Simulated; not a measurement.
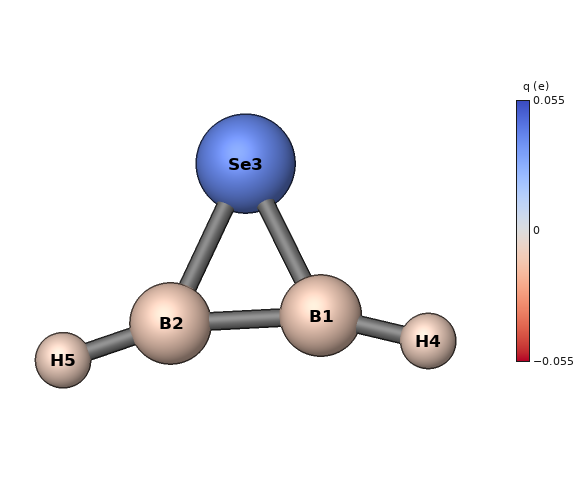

Atoms are coloured by their Mulliken charges. Computed geometry: PBE-D4/def2-SVP optimisation. No frequency run is at hand to confirm it as a minimum. Level of theory: RKS PBE-D4/def2-SVP.

Give the Mulliken charges atom by atom.

```tsv
atom	value (e)
B1	−0.01
B2	−0.01
Se3	0.04
H4	−0.01
H5	−0.01
```

Mulliken values depend strongly on the basis set and can even reverse the polarity of a bond.

The run behind this (5 atoms in its input) took 2.5 s of wall time on 2 threads of AMD EPYC 9B45. The host was shared with other jobs. The program was a development build.
